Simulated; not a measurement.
# Geometry relaxation, with input and output: CN

System: CN, multiplicity 2.
Method: wB97X-V/def2-SVP, UKS.

Figures and captions count atoms from 1; the log counts them from 0 in places.

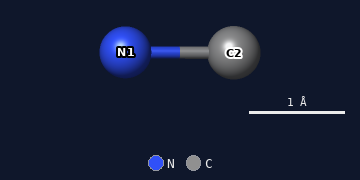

Fig. 1: The structure as given in the input (ball-and-stick view, seen on its broad side; atoms are numbered from 1 in the order of the input). Bond lengths as drawn: C–N 1.15 Å.

Input:
```yaml
basis:
  gaussian: {orbitals: def2-SVP}
crystal:
  periodic: [false, false, false]
  atoms:
    - symbol: N
      position_ang: [1.298000, -1.592200, 1.589600]
    - symbol: C
      position_ang: [0.724900, -0.890300, 0.878600]
magnetization: {spin_polarized: true, initial_magnetization: 1}
hamiltonian: {xc: {name: wB97X-V}}
relax: {}
```

Run as:
```bash
dft run molecule.yaml --threads 1 --pin off --max-ram 3480MiB --events-out events.jsonl --progress --plain --runs-dir runs
```

Output:
```
The last accepted step is kept in runs//last_step.txt (removed where the run ends without a failure and the disk answers)
Functional definition: wB97X-V
  name "wB97X-V"
  parameter omega = 0.3/bohr
  parameter cx = 0.167
  parameter cx1 = 0.603
  parameter cx2 = 1.194
  parameter css0 = 0.556
  parameter css1 = -0.257
  parameter cos0 = 1.219
  parameter cos1 = -1.850
  parameter b = 6.0
  parameter c = 0.01
  exchange = spin_sum(e_x_unif_sr(omega)*poly(b97_u_x, 1 - cx, cx1, cx2)) + cx*exact_x_sr(omega) + exact_x_lr(omega)
  correlation = spin_sum(e_c_pw_same_spin*poly(b97_u_same, css0, css1))
      + integral(e_c_pw_opposite_spin*poly(b97_u_opposite, cos0, cos1)) + vv10(b, c)
323 factors; integrals over basis functions are off by at most 2.0e-4 eV
76 factors; integrals over basis functions are off by at most 4.2e-6 eV
mean field evaluation 1: about -2517.9852 eV, gradient 2.1e1 eV
mean field evaluation 2: about -2514.4438 eV, gradient 3.6e1 eV
mean field evaluation 4: about -2519.7967 eV, gradient 7.8e-1 eV
mean field evaluation 8: about -2519.8428 eV, gradient 1.3e-1 eV
mean field evaluation 16: about -2519.8431 eV, gradient 2.0e-5 eV
mean field -2519.84313937 eV, -92.6025273608 hartree, gradient 2.0e-5 eV, S^2 0.760148; 1 other end points of the search recorded, 0 dependent functions left out
the calculation of the forces begins
reference -2519.84313887 eV, -92.6025273423 hartree; 7, 6 occupied and 21, 22 virtual orbitals, 323 factors
relax step   1: F+E_penalty+E_count = -2519.84313937 eV  Δ(F+E_penalty+E_count) = +0.000e0 eV  max|allowed force component| = 1.219e0 eV/Å  Δτ_max = 0.0000 Å  (44 SCF iters, accepted)
these checks for a lower state are left out or cut short: starts, cluster_reference, orbital_swaps, neighbouring_geometries, increment
323 factors; integrals over basis functions are off by at most 2.3e-4 eV
76 factors; integrals over basis functions are off by at most 4.3e-6 eV
mean field -2519.85854659 eV, -92.6030935656 hartree, gradient 2.1e-5 eV, S^2 0.760582; 0 other end points of the search recorded, 0 dependent functions left out
the calculation of the forces begins
reference -2519.85854607 eV, -92.6030935467 hartree; 7, 6 occupied and 21, 22 virtual orbitals, 323 factors
relax step   2: F+E_penalty+E_count = -2519.85854659 eV  Δ(F+E_penalty+E_count) = -1.541e-2 eV  max|allowed force component| = 7.329e-2 eV/Å  Δτ_max = 0.0085 Å  (34 SCF iters, accepted)
these checks for a lower state are left out or cut short: starts, cluster_reference, orbital_swaps, neighbouring_geometries, increment
323 factors; integrals over basis functions are off by at most 2.3e-4 eV
76 factors; integrals over basis functions are off by at most 4.3e-6 eV
mean field evaluation 32: about -2519.8586 eV, gradient 2.9e-5 eV
mean field -2519.85860674 eV, -92.6030957760 hartree, gradient 2.9e-5 eV, S^2 0.760556; 0 other end points of the search recorded, 0 dependent functions left out
the calculation of the forces begins
reference -2519.85860622 eV, -92.6030957571 hartree; 7, 6 occupied and 21, 22 virtual orbitals, 323 factors
relax step   3: F+E_penalty+E_count = -2519.85860674 eV  Δ(F+E_penalty+E_count) = -6.015e-5 eV  max|allowed force component| = 2.375e-3 eV/Å  Δτ_max = 0.0005 Å  (27 SCF iters, accepted)
```

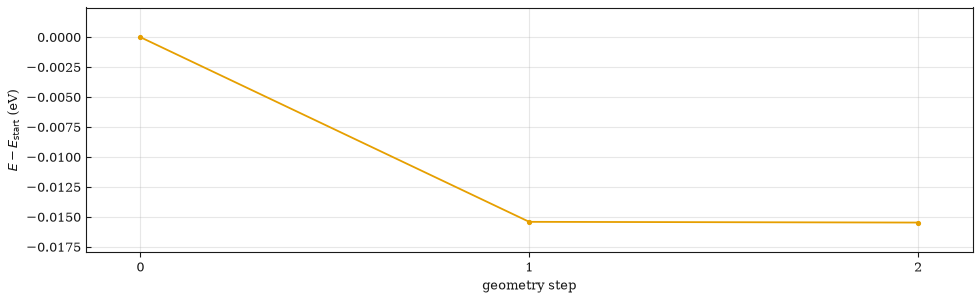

Fig. 2: Progress of the relaxation, step by step (the first geometry is step 0 here and step 1 in the log). The largest moves after the best rigid fit, 0.008 Å, are those of N1 and C2. Largest moves by element: N 0.008 Å, C 0.008 Å. Among the contacts that change: N1–C2 1.152 → 1.168 Å. Over 2 geometry steps the energy falls by 0.015 eV. Largest force component: 1.2 eV/Å at the start, 0.0024 eV/Å at the end. (Atoms are counted from 1 in the order of the input.)

```
323 factors; integrals over basis functions are off by at most 2.3e-4 eV
76 factors; integrals over basis functions are off by at most 4.3e-6 eV
mean field -2519.85860674 eV, -92.6030957760 hartree, gradient 2.9e-5 eV, S^2 0.760556; 2 other end points of the search recorded, 0 dependent functions left out
the calculation of the forces begins
reference -2519.85860622 eV, -92.6030957571 hartree; 7, 6 occupied and 21, 22 virtual orbitals, 323 factors
Total energy: -2519.85860622 eV, -92.6030957571 hartree
Atom 0 at     1.301973    -1.597066     1.594529 Å, force    -0.001915     0.002345    -0.002375 eV/Å
Atom 1 at     0.720927    -0.885434     0.873671 Å, force     0.001915    -0.002345     0.002375 eV/Å
Dipole moment:    -0.150930     0.184851    -0.187247 e Å
```

Trajectory as extended XYZ (Å, eV, eV/Å), 3 frames, from step=1 to step=3:
```
2
Properties=species:S:1:pos:R:3:forces:R:3 step=1 energy=-2519.84314
N     1.2980   -1.5922    1.5896    0.9829  -1.2037   1.2194
C     0.7249   -0.8903    0.8786   -0.9829   1.2037  -1.2194
2
Properties=species:S:1:pos:R:3:forces:R:3 step=2 energy=-2519.85855
N     1.3022   -1.5974    1.5948   -0.0591   0.0724  -0.0733
C     0.7207   -0.8851    0.8734    0.0591  -0.0724   0.0733
2
Properties=species:S:1:pos:R:3:forces:R:3 step=3 energy=-2519.85861
N     1.3020   -1.5971    1.5945   -0.0019   0.0023  -0.0024
C     0.7209   -0.8854    0.8737    0.0019  -0.0023   0.0024
```

Key numbers:

- outcome: converged
- total energy: −92.603096 hartree
- basis functions: 28
- largest force: 0.004 eV/Å
- ⟨S²⟩: 0.761
- SCF solution under orbital rotations: stable
- dipole moment: 1.46 D
- hardware: 1 thread of Arm Neoverse V2, 24 GiB of memory available, shared host
- wall time: 5.1 s
- peak memory: 0.11 GiB
